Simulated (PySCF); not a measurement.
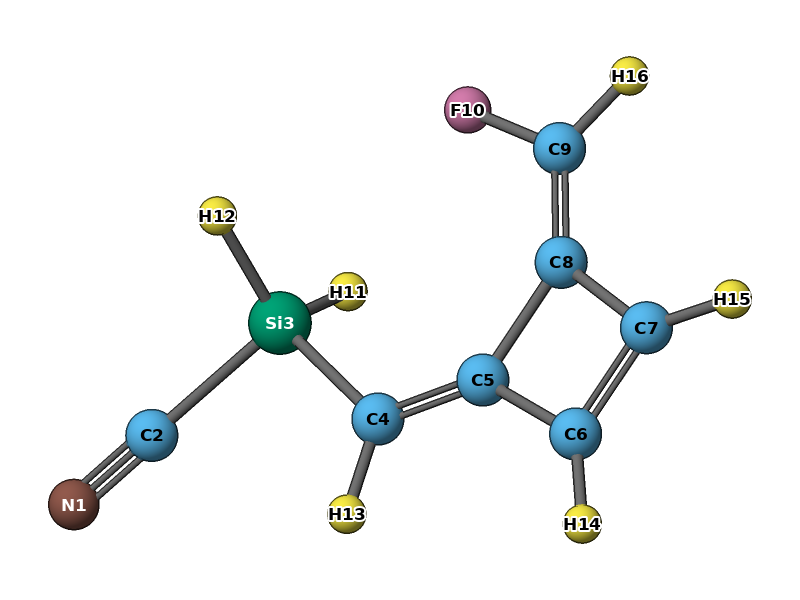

The questions are on ESP-fitted charges. The computed structure is the end point of a GFN2-xTB optimisation. No frequency run is at hand to confirm it as a minimum. Method: PBE0/pcSseg-1, gas phase (PySCF 2.14.0).

Which atom carries the highest charge (most positive or least negative)?

Answer. Si3 (0.28 e).

And the lowest?

Answer. N1 (−0.42 e).

Give the ESP-fitted charges atom by atom.

| atom | value (e) |
| --- | --- |
| N1 | −0.42 |
| C2 | 0.23 |
| Si3 | 0.28 |
| C4 | −0.41 |
| C5 | 0.21 |
| C6 | −0.24 |
| C7 | −0.18 |
| C8 | −0.04 |
| C9 | −0.03 |
| F10 | −0.12 |
| H11 | −0.02 |
| H12 | −0.02 |
| H13 | 0.19 |
| H14 | 0.20 |
| H15 | 0.19 |
| H16 | 0.17 |

The geometry is semi-empirical. Around Si such bond lengths and angles can be off by a tenth of an ångström or more and by several degrees, and values that hang on the shape move with them.

The PBE0/pcSseg-1 NMR shielding run behind this (16 atoms in its input) took 70 s of wall time on one thread of Arm Neoverse N1, with a peak memory of 0.86 GiB. The host was shared, so the time is rough.
